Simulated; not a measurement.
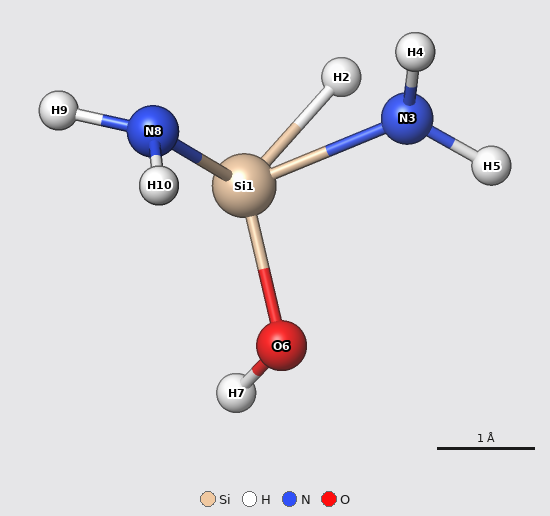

The starting structure (ball-and-stick view, seen at a tilt; atoms are numbered from 1 in the order of the input). Bond lengths as drawn: H–N 1.02 to 1.03 Å, H–O 0.98 Å, H–Si 1.66 Å, N–Si 1.76 to 1.90 Å and O–Si 1.71 Å.

**Run report: SiN2H6O, molecular dynamics (part 1 of 5)**

The run: molecular dynamics of SiN2H6O. Method and program: RKS revPBE-D4/6-31G*.

It belongs to a series of runs on one base structure; here: dynamics from the highest image of the converged band. Figures and captions count atoms from 1; the log counts them from 0 in places.

Input file
```yaml
crystal:
  periodic: [false, false, false]
  atoms:
    - { symbol: Si, position_ang: [-0.312147, -0.104488, 0.313054] }
    - { symbol: H, position_ang: [0.810458, -0.066879, 1.532241] }
    - { symbol: "N", position_ang: [1.590947, -0.025312, 0.320395] }
    - { symbol: H, position_ang: [2.160407, -0.852914, 0.117212] }
    - { symbol: H, position_ang: [2.097175, 0.858934, 0.212088] }
    - { symbol: O, position_ang: [-0.606383, 1.226377, -0.720573] }
    - { symbol: H, position_ang: [-1.418835, 1.695457, -0.445224] }
    - { symbol: "N", position_ang: [-0.506564, -1.665494, -0.482055] }
    - { symbol: H, position_ang: [-1.330341, -2.207122, -0.211265] }
    - { symbol: H, position_ang: [-0.419216, -1.66846, -1.505273] }
basis:
  gaussian: { orbitals: "6-31G*" }
hamiltonian:
  xc: revpbe
  dispersion: d4
md:
  timestep: 0.5
  n_steps: 200
  ensemble: nve
  temperature: 100.0
  initial_velocities: maxwell_boltzmann
  seed: 8690
```

Launch command:
```bash
dft run input.yaml --threads 1 --pin off --max-ram 2048MiB --backend cpu --events-out ev --progress --plain --runs-dir out
```

Log
```
Engine: dft, aarch64-unknown-linux-gnu
Functional definition: revPBE
  parameter kappa = 1.245
  parameter beta = 0.06672455060314922
  exchange = pbe_x(kappa = kappa, mu = beta*pi^2/3)
  correlation = pbe_c(beta = beta)
973 factors; their error is unknown
mean field evaluation 1: about -12981.4695 eV, gradient 9.3e1 eV
mean field evaluation 2: about -12922.9143 eV, gradient 1.8e2 eV
mean field evaluation 4: about -12996.0039 eV, gradient 2.7e1 eV
mean field evaluation 8: about -12998.0755 eV, gradient 2.8e-1 eV
mean field evaluation 16: about -12998.0134 eV, gradient 4.3e-4 eV
mean field -12998.01342412 eV, -477.6681829666 hartree, gradient 2.7e-5 eV, S^2 0.000000; 0 other end points of the search recorded, 0 dependent functions left out
the calculation of the forces begins
reference -12998.01346160 eV, -477.6681843437 hartree; 21, 21 occupied and 55, 55 virtual orbitals, 973 factors
md step     0: t =     0.00 fs  T =   100.0 K  F+E_penalty+E_count = -12998.58928116 eV  E_kin = 0.103408 eV  conserved = -12998.48587316 eV  (28 SCF iters)
these checks for a lower state are left out or cut short: starts, cluster_reference, orbital_swaps, neighbouring_geometries, increment
973 factors; their error is unknown
mean field -12998.00814211 eV, -477.6679888562 hartree, gradient 2.6e-5 eV, S^2 0.000000; 0 other end points of the search recorded, 0 dependent functions left out
the calculation of the forces begins
reference -12998.00817963 eV, -477.6679902351 hartree; 21, 21 occupied and 55, 55 virtual orbitals, 973 factors
md step     1: t =     0.50 fs  T =    95.7 K  F+E_penalty+E_count = -12998.58476103 eV  E_kin = 0.098978 eV  conserved = -12998.48578334 eV  (33 SCF iters, 3 dispersion substeps)
[... from here on the SCF iterations and repeated set-up lines of each step are left out, up to the last step ...]
md step     2: t =     1.00 fs  T =    84.5 K  F+E_penalty+E_count = -12998.57289486 eV  E_kin = 0.087431 eV  conserved = -12998.48546425 eV  (33 SCF iters, 3 dispersion substeps)
md step     3: t =     1.50 fs  T =    71.3 K  F+E_penalty+E_count = -12998.55873639 eV  E_kin = 0.073679 eV  conserved = -12998.48505703 eV  (33 SCF iters, 3 dispersion substeps)
md step     4: t =     2.00 fs  T =    61.7 K  F+E_penalty+E_count = -12998.54859644 eV  E_kin = 0.063815 eV  conserved = -12998.48478106 eV  (33 SCF iters, 3 dispersion substeps)
md step     5: t =     2.50 fs  T =    59.9 K  F+E_penalty+E_count = -12998.54671428 eV  E_kin = 0.061920 eV  conserved = -12998.48479477 eV  (31 SCF iters, 3 dispersion substeps)
md step     6: t =     3.00 fs  T =    65.6 K  F+E_penalty+E_count = -12998.55288870 eV  E_kin = 0.067809 eV  conserved = -12998.48507956 eV  (32 SCF iters, 3 dispersion substeps)
md step     7: t =     3.50 fs  T =    74.7 K  F+E_penalty+E_count = -12998.56274847 eV  E_kin = 0.077291 eV  conserved = -12998.48545777 eV  (32 SCF iters, 3 dispersion substeps)
md step     8: t =     4.00 fs  T =    81.9 K  F+E_penalty+E_count = -12998.57040879 eV  E_kin = 0.084685 eV  conserved = -12998.48572407 eV  (33 SCF iters, 3 dispersion substeps)
md step     9: t =     4.50 fs  T =    83.0 K  F+E_penalty+E_count = -12998.57160617 eV  E_kin = 0.085839 eV  conserved = -12998.48576708 eV  (33 SCF iters, 3 dispersion substeps)
md step    10: t =     5.00 fs  T =    77.3 K  F+E_penalty+E_count = -12998.56548356 eV  E_kin = 0.079884 eV  conserved = -12998.48559919 eV  (33 SCF iters, 3 dispersion substeps)
md step    11: t =     5.50 fs  T =    66.9 K  F+E_penalty+E_count = -12998.55449528 eV  E_kin = 0.069182 eV  conserved = -12998.48531316 eV  (32 SCF iters, 3 dispersion substeps)
md step    12: t =     6.00 fs  T =    56.1 K  F+E_penalty+E_count = -12998.54301818 eV  E_kin = 0.057995 eV  conserved = -12998.48502358 eV  (32 SCF iters, 3 dispersion substeps)
md step    13: t =     6.50 fs  T =    49.1 K  F+E_penalty+E_count = -12998.53555633 eV  E_kin = 0.050730 eV  conserved = -12998.48482671 eV  (32 SCF iters, 3 dispersion substeps)
md step    14: t =     7.00 fs  T =    48.8 K  F+E_penalty+E_count = -12998.53519317 eV  E_kin = 0.050412 eV  conserved = -12998.48478152 eV  (33 SCF iters, 3 dispersion substeps)
md step    15: t =     7.50 fs  T =    55.8 K  F+E_penalty+E_count = -12998.54263328 eV  E_kin = 0.057732 eV  conserved = -12998.48490104 eV  (32 SCF iters, 3 dispersion substeps)
md step    16: t =     8.00 fs  T =    68.5 K  F+E_penalty+E_count = -12998.55599858 eV  E_kin = 0.070851 eV  conserved = -12998.48514768 eV  (33 SCF iters, 3 dispersion substeps)
md step    17: t =     8.50 fs  T =    83.2 K  F+E_penalty+E_count = -12998.57145737 eV  E_kin = 0.086025 eV  conserved = -12998.48543257 eV  (29 SCF iters, 3 dispersion substeps)
md step    18: t =     9.00 fs  T =    95.8 K  F+E_penalty+E_count = -12998.58465489 eV  E_kin = 0.099023 eV  conserved = -12998.48563239 eV  (32 SCF iters, 3 dispersion substeps)
md step    19: t =     9.50 fs  T =   103.5 K  F+E_penalty+E_count = -12998.59265220 eV  E_kin = 0.107022 eV  conserved = -12998.48563060 eV  (32 SCF iters, 3 dispersion substeps)
md step    20: t =    10.00 fs  T =   106.7 K  F+E_penalty+E_count = -12998.59569383 eV  E_kin = 0.110312 eV  conserved = -12998.48538208 eV  (32 SCF iters, 3 dispersion substeps)
md step    21: t =    10.50 fs  T =   109.1 K  F+E_penalty+E_count = -12998.59781979 eV  E_kin = 0.112854 eV  conserved = -12998.48496615 eV  (32 SCF iters, 3 dispersion substeps)
md step    22: t =    11.00 fs  T =   117.0 K  F+E_penalty+E_count = -12998.60557946 eV  E_kin = 0.121010 eV  conserved = -12998.48456977 eV  (32 SCF iters, 3 dispersion substeps)
md step    23: t =    11.50 fs  T =   136.2 K  F+E_penalty+E_count = -12998.62517193 eV  E_kin = 0.140792 eV  conserved = -12998.48437991 eV  (32 SCF iters, 3 dispersion substeps)
md step    24: t =    12.00 fs  T =   169.4 K  F+E_penalty+E_count = -12998.65963319 eV  E_kin = 0.175173 eV  conserved = -12998.48446028 eV  (30 SCF iters, 3 dispersion substeps)
md step    25: t =    12.50 fs  T =   215.8 K  F+E_penalty+E_count = -12998.70788417 eV  E_kin = 0.223161 eV  conserved = -12998.48472346 eV  (30 SCF iters, 3 dispersion substeps)
md step    26: t =    13.00 fs  T =   271.8 K  F+E_penalty+E_count = -12998.76605008 eV  E_kin = 0.281025 eV  conserved = -12998.48502493 eV  (31 SCF iters, 3 dispersion substeps)
md step    27: t =    13.50 fs  T =   333.1 K  F+E_penalty+E_count = -12998.82970099 eV  E_kin = 0.344412 eV  conserved = -12998.48528850 eV  (30 SCF iters, 3 dispersion substeps)
md step    28: t =    14.00 fs  T =   396.1 K  F+E_penalty+E_count = -12998.89517113 eV  E_kin = 0.409607 eV  conserved = -12998.48556387 eV  (31 SCF iters, 3 dispersion substeps)
md step    29: t =    14.50 fs  T =   457.5 K  F+E_penalty+E_count = -12998.95908798 eV  E_kin = 0.473111 eV  conserved = -12998.48597682 eV  (31 SCF iters, 3 dispersion substeps)
md step    30: t =    15.00 fs  T =   512.8 K  F+E_penalty+E_count = -12999.01682395 eV  E_kin = 0.530244 eV  conserved = -12998.48657979 eV  (31 SCF iters, 3 dispersion substeps)
md step    31: t =    15.50 fs  T =   555.9 K  F+E_penalty+E_count = -12999.06201742 eV  E_kin = 0.574867 eV  conserved = -12998.48715053 eV  (31 SCF iters, 3 dispersion substeps)
md step    32: t =    16.00 fs  T =   582.9 K  F+E_penalty+E_count = -12999.08985477 eV  E_kin = 0.602728 eV  conserved = -12998.48712670 eV  (31 SCF iters, 3 dispersion substeps)
md step    33: t =    16.50 fs  T =   598.1 K  F+E_penalty+E_count = -12999.10455419 eV  E_kin = 0.618531 eV  conserved = -12998.48602346 eV  (31 SCF iters, 3 dispersion substeps)
md step    34: t =    17.00 fs  T =   619.3 K  F+E_penalty+E_count = -12999.12478390 eV  E_kin = 0.640452 eV  conserved = -12998.48433218 eV  (30 SCF iters, 3 dispersion substeps)
md step    35: t =    17.50 fs  T =   668.9 K  F+E_penalty+E_count = -12999.17535045 eV  E_kin = 0.691662 eV  conserved = -12998.48368890 eV  (30 SCF iters, 3 dispersion substeps)
md step    36: t =    18.00 fs  T =   753.8 K  F+E_penalty+E_count = -12999.26464200 eV  E_kin = 0.779487 eV  conserved = -12998.48515536 eV  (28 SCF iters, 3 dispersion substeps)
md step    37: t =    18.50 fs  T =   854.3 K  F+E_penalty+E_count = -12999.37105732 eV  E_kin = 0.883386 eV  conserved = -12998.48767175 eV  (30 SCF iters, 3 dispersion substeps)
md step    38: t =    19.00 fs  T =   936.7 K  F+E_penalty+E_count = -12999.45793772 eV  E_kin = 0.968641 eV  conserved = -12998.48929642 eV  (30 SCF iters, 3 dispersion substeps)
md step    39: t =    19.50 fs  T =   978.2 K  F+E_penalty+E_count = -12999.50074860 eV  E_kin = 1.011489 eV  conserved = -12998.48925968 eV  (30 SCF iters, 3 dispersion substeps)
md step    40: t =    20.00 fs  T =   977.4 K  F+E_penalty+E_count = -12999.49887462 eV  E_kin = 1.010753 eV  conserved = -12998.48812207 eV  (30 SCF iters, 3 dispersion substeps)
md step    41: t =    20.50 fs  T =   949.4 K  F+E_penalty+E_count = -12999.46847654 eV  E_kin = 0.981705 eV  conserved = -12998.48677190 eV  (30 SCF iters, 3 dispersion substeps)
md step    42: t =    21.00 fs  T =   912.9 K  F+E_penalty+E_count = -12999.42971774 eV  E_kin = 0.943969 eV  conserved = -12998.48574837 eV  (30 SCF iters, 3 dispersion substeps)
md step    43: t =    21.50 fs  T =   883.2 K  F+E_penalty+E_count = -12999.39844853 eV  E_kin = 0.913282 eV  conserved = -12998.48516633 eV  (30 SCF iters, 3 dispersion substeps)
md step    44: t =    22.00 fs  T =   869.5 K  F+E_penalty+E_count = -12999.38406216 eV  E_kin = 0.899149 eV  conserved = -12998.48491279 eV  (30 SCF iters, 3 dispersion substeps)
md step    45: t =    22.50 fs  T =   876.2 K  F+E_penalty+E_count = -12999.39089944 eV  E_kin = 0.906052 eV  conserved = -12998.48484783 eV  (29 SCF iters, 3 dispersion substeps)
md step    46: t =    23.00 fs  T =   904.5 K  F+E_penalty+E_count = -12999.42025259 eV  E_kin = 0.935346 eV  conserved = -12998.48490619 eV  (30 SCF iters, 3 dispersion substeps)
md step    47: t =    23.50 fs  T =   953.7 K  F+E_penalty+E_count = -12999.47133993 eV  E_kin = 0.986222 eV  conserved = -12998.48511794 eV  (30 SCF iters, 3 dispersion substeps)
md step    48: t =    24.00 fs  T =  1020.5 K  F+E_penalty+E_count = -12999.54086406 eV  E_kin = 1.055277 eV  conserved = -12998.48558673 eV  (30 SCF iters, 3 dispersion substeps)
md step    49: t =    24.50 fs  T =  1097.7 K  F+E_penalty+E_count = -12999.62150292 eV  E_kin = 1.135065 eV  conserved = -12998.48643791 eV  (31 SCF iters, 3 dispersion substeps)
md step    50: t =    25.00 fs  T =  1172.5 K  F+E_penalty+E_count = -12999.70020444 eV  E_kin = 1.212481 eV  conserved = -12998.48772391 eV  (30 SCF iters, 3 dispersion substeps)
md step    51: t =    25.50 fs  T =  1226.8 K  F+E_penalty+E_count = -12999.75785653 eV  E_kin = 1.268611 eV  conserved = -12998.48924584 eV  (30 SCF iters, 3 dispersion substeps)
md step    52: t =    26.00 fs  T =  1240.4 K  F+E_penalty+E_count = -12999.77298470 eV  E_kin = 1.282652 eV  conserved = -12998.49033300 eV  (31 SCF iters, 3 dispersion substeps)
md step    53: t =    26.50 fs  T =  1201.5 K  F+E_penalty+E_count = -12999.73233835 eV  E_kin = 1.242461 eV  conserved = -12998.48987736 eV  (30 SCF iters, 3 dispersion substeps)
md step    54: t =    27.00 fs  T =  1121.3 K  F+E_penalty+E_count = -12999.64675931 eV  E_kin = 1.159549 eV  conserved = -12998.48721064 eV  (30 SCF iters, 3 dispersion substeps)
md step    55: t =    27.50 fs  T =  1039.6 K  F+E_penalty+E_count = -12999.55865184 eV  E_kin = 1.074979 eV  conserved = -12998.48367305 eV  (29 SCF iters, 3 dispersion substeps)
md step    56: t =    28.00 fs  T =  1004.0 K  F+E_penalty+E_count = -12999.52057840 eV  E_kin = 1.038242 eV  conserved = -12998.48233638 eV  (31 SCF iters, 3 dispersion substeps)
md step    57: t =    28.50 fs  T =  1032.3 K  F+E_penalty+E_count = -12999.55200311 eV  E_kin = 1.067512 eV  conserved = -12998.48449063 eV  (30 SCF iters, 3 dispersion substeps)
md step    58: t =    29.00 fs  T =  1096.3 K  F+E_penalty+E_count = -12999.62158048 eV  E_kin = 1.133689 eV  conserved = -12998.48789151 eV  (30 SCF iters, 3 dispersion substeps)
md step    59: t =    29.50 fs  T =  1148.7 K  F+E_penalty+E_count = -12999.67767477 eV  E_kin = 1.187845 eV  conserved = -12998.48982934 eV  (30 SCF iters, 3 dispersion substeps)
md step    60: t =    30.00 fs  T =  1158.5 K  F+E_penalty+E_count = -12999.68765977 eV  E_kin = 1.197955 eV  conserved = -12998.48970435 eV  (30 SCF iters, 3 dispersion substeps)
md step    61: t =    30.50 fs  T =  1122.8 K  F+E_penalty+E_count = -12999.64938418 eV  E_kin = 1.161031 eV  conserved = -12998.48835331 eV  (29 SCF iters, 3 dispersion substeps)
md step    62: t =    31.00 fs  T =  1057.9 K  F+E_penalty+E_count = -12999.58066472 eV  E_kin = 1.093953 eV  conserved = -12998.48671190 eV  (30 SCF iters, 3 dispersion substeps)
md step    63: t =    31.50 fs  T =   986.4 K  F+E_penalty+E_count = -12999.50539177 eV  E_kin = 1.020048 eV  conserved = -12998.48534419 eV  (30 SCF iters, 3 dispersion substeps)
md step    64: t =    32.00 fs  T =   928.3 K  F+E_penalty+E_count = -12999.44437459 eV  E_kin = 0.959890 eV  conserved = -12998.48448452 eV  (30 SCF iters, 3 dispersion substeps)
md step    65: t =    32.50 fs  T =   896.5 K  F+E_penalty+E_count = -12999.41116426 eV  E_kin = 0.927016 eV  conserved = -12998.48414791 eV  (30 SCF iters, 3 dispersion substeps)
md step    66: t =    33.00 fs  T =   896.6 K  F+E_penalty+E_count = -12999.41136796 eV  E_kin = 0.927130 eV  conserved = -12998.48423809 eV  (30 SCF iters, 3 dispersion substeps)
md step    67: t =    33.50 fs  T =   927.5 K  F+E_penalty+E_count = -12999.44380739 eV  E_kin = 0.959144 eV  conserved = -12998.48466332 eV  (29 SCF iters, 3 dispersion substeps)
md step    68: t =    34.00 fs  T =   982.9 K  F+E_penalty+E_count = -12999.50180337 eV  E_kin = 1.016391 eV  conserved = -12998.48541258 eV  (30 SCF iters, 3 dispersion substeps)
md step    69: t =    34.50 fs  T =  1051.1 K  F+E_penalty+E_count = -12999.57348591 eV  E_kin = 1.086950 eV  conserved = -12998.48653629 eV  (30 SCF iters, 3 dispersion substeps)
md step    70: t =    35.00 fs  T =  1115.4 K  F+E_penalty+E_count = -12999.64144747 eV  E_kin = 1.153433 eV  conserved = -12998.48801418 eV  (30 SCF iters, 3 dispersion substeps)
md step    71: t =    35.50 fs  T =  1154.9 K  F+E_penalty+E_count = -12999.68377349 eV  E_kin = 1.194257 eV  conserved = -12998.48951652 eV  (31 SCF iters, 3 dispersion substeps)
md step    72: t =    36.00 fs  T =  1150.5 K  F+E_penalty+E_count = -12999.67985907 eV  E_kin = 1.189661 eV  conserved = -12998.49019797 eV  (31 SCF iters, 3 dispersion substeps)
md step    73: t =    36.50 fs  T =  1097.0 K  F+E_penalty+E_count = -12999.62336037 eV  E_kin = 1.134393 eV  conserved = -12998.48896755 eV  (30 SCF iters, 3 dispersion substeps)
md step    74: t =    37.00 fs  T =  1016.6 K  F+E_penalty+E_count = -12999.53700221 eV  E_kin = 1.051248 eV  conserved = -12998.48575396 eV  (31 SCF iters, 3 dispersion substeps)
md step    75: t =    37.50 fs  T =   955.4 K  F+E_penalty+E_count = -12999.47074022 eV  E_kin = 0.987945 eV  conserved = -12998.48279529 eV  (29 SCF iters, 3 dispersion substeps)
md step    76: t =    38.00 fs  T =   952.6 K  F+E_penalty+E_count = -12999.46805110 eV  E_kin = 0.985050 eV  conserved = -12998.48300099 eV  (30 SCF iters, 3 dispersion substeps)
md step    77: t =    38.50 fs  T =  1005.0 K  F+E_penalty+E_count = -12999.52551773 eV  E_kin = 1.039297 eV  conserved = -12998.48622030 eV  (30 SCF iters, 3 dispersion substeps)
md step    78: t =    39.00 fs  T =  1069.1 K  F+E_penalty+E_count = -12999.59497386 eV  E_kin = 1.105544 eV  conserved = -12998.48942938 eV  (31 SCF iters, 3 dispersion substeps)
md step    79: t =    39.50 fs  T =  1098.0 K  F+E_penalty+E_count = -12999.62589694 eV  E_kin = 1.135434 eV  conserved = -12998.49046245 eV  (30 SCF iters, 3 dispersion substeps)
md step    80: t =    40.00 fs  T =  1072.5 K  F+E_penalty+E_count = -12999.59847726 eV  E_kin = 1.109060 eV  conserved = -12998.48941776 eV  (30 SCF iters, 3 dispersion substeps)
md step    81: t =    40.50 fs  T =  1003.3 K  F+E_penalty+E_count = -12999.52489603 eV  E_kin = 1.037462 eV  conserved = -12998.48743398 eV  (30 SCF iters, 3 dispersion substeps)
md step    82: t =    41.00 fs  T =   916.6 K  F+E_penalty+E_count = -12999.43343514 eV  E_kin = 0.947889 eV  conserved = -12998.48554648 eV  (30 SCF iters, 3 dispersion substeps)
md step    83: t =    41.50 fs  T =   839.6 K  F+E_penalty+E_count = -12999.35250848 eV  E_kin = 0.868188 eV  conserved = -12998.48432003 eV  (30 SCF iters, 3 dispersion substeps)
md step    84: t =    42.00 fs  T =   790.5 K  F+E_penalty+E_count = -12999.30131790 eV  E_kin = 0.817463 eV  conserved = -12998.48385507 eV  (32 SCF iters, 3 dispersion substeps)
md step    85: t =    42.50 fs  T =   777.1 K  F+E_penalty+E_count = -12999.28759024 eV  E_kin = 0.803627 eV  conserved = -12998.48396287 eV  (31 SCF iters, 3 dispersion substeps)
md step    86: t =    43.00 fs  T =   798.3 K  F+E_penalty+E_count = -12999.30992175 eV  E_kin = 0.825506 eV  conserved = -12998.48441562 eV  (30 SCF iters, 3 dispersion substeps)
md step    87: t =    43.50 fs  T =   847.1 K  F+E_penalty+E_count = -12999.36106579 eV  E_kin = 0.875947 eV  conserved = -12998.48511846 eV  (30 SCF iters, 3 dispersion substeps)
md step    88: t =    44.00 fs  T =   912.4 K  F+E_penalty+E_count = -12999.42956156 eV  E_kin = 0.943449 eV  conserved = -12998.48611291 eV  (30 SCF iters, 3 dispersion substeps)
md step    89: t =    44.50 fs  T =   978.8 K  F+E_penalty+E_count = -12999.49958904 eV  E_kin = 1.012160 eV  conserved = -12998.48742895 eV  (30 SCF iters, 3 dispersion substeps)
md step    90: t =    45.00 fs  T =  1027.4 K  F+E_penalty+E_count = -12999.55123019 eV  E_kin = 1.062382 eV  conserved = -12998.48884819 eV  (30 SCF iters, 3 dispersion substeps)
md step    91: t =    45.50 fs  T =  1039.5 K  F+E_penalty+E_count = -12999.56460126 eV  E_kin = 1.074917 eV  conserved = -12998.48968417 eV  (29 SCF iters, 3 dispersion substeps)
md step    92: t =    46.00 fs  T =  1007.4 K  F+E_penalty+E_count = -12999.53062502 eV  E_kin = 1.041715 eV  conserved = -12998.48891026 eV  (30 SCF iters, 3 dispersion substeps)
md step    93: t =    46.50 fs  T =   947.0 K  F+E_penalty+E_count = -12999.46540911 eV  E_kin = 0.979265 eV  conserved = -12998.48614461 eV  (31 SCF iters, 3 dispersion substeps)
md step    94: t =    47.00 fs  T =   899.5 K  F+E_penalty+E_count = -12999.41324612 eV  E_kin = 0.930203 eV  conserved = -12998.48304340 eV  (31 SCF iters, 3 dispersion substeps)
md step    95: t =    47.50 fs  T =   907.1 K  F+E_penalty+E_count = -12999.42056061 eV  E_kin = 0.938008 eV  conserved = -12998.48255295 eV  (29 SCF iters, 3 dispersion substeps)
md step    96: t =    48.00 fs  T =   975.6 K  F+E_penalty+E_count = -12999.49429046 eV  E_kin = 1.008887 eV  conserved = -12998.48540389 eV  (30 SCF iters, 3 dispersion substeps)
md step    97: t =    48.50 fs  T =  1066.7 K  F+E_penalty+E_count = -12999.59205947 eV  E_kin = 1.103055 eV  conserved = -12998.48900471 eV  (30 SCF iters, 3 dispersion substeps)
md step    98: t =    49.00 fs  T =  1129.3 K  F+E_penalty+E_count = -12999.65842932 eV  E_kin = 1.167747 eV  conserved = -12998.49068233 eV  (30 SCF iters, 3 dispersion substeps)
md step    99: t =    49.50 fs  T =  1135.8 K  F+E_penalty+E_count = -12999.66449647 eV  E_kin = 1.174515 eV  conserved = -12998.48998193 eV  (30 SCF iters, 3 dispersion substeps)
md step   100: t =    50.00 fs  T =  1092.0 K  F+E_penalty+E_count = -12999.61713834 eV  E_kin = 1.129170 eV  conserved = -12998.48796844 eV  (30 SCF iters, 3 dispersion substeps)
md step   101: t =    50.50 fs  T =  1023.9 K  F+E_penalty+E_count = -12999.54465851 eV  E_kin = 1.058752 eV  conserved = -12998.48590643 eV  (30 SCF iters, 3 dispersion substeps)
```

The revPBE-D4/6-31G* dynamics run behind this (10 atoms in its input) needed 6.6 min of wall time on one thread of Arm Neoverse V2, with a peak memory of 0.11 GiB. The host was shared with other jobs. The program was a development build.
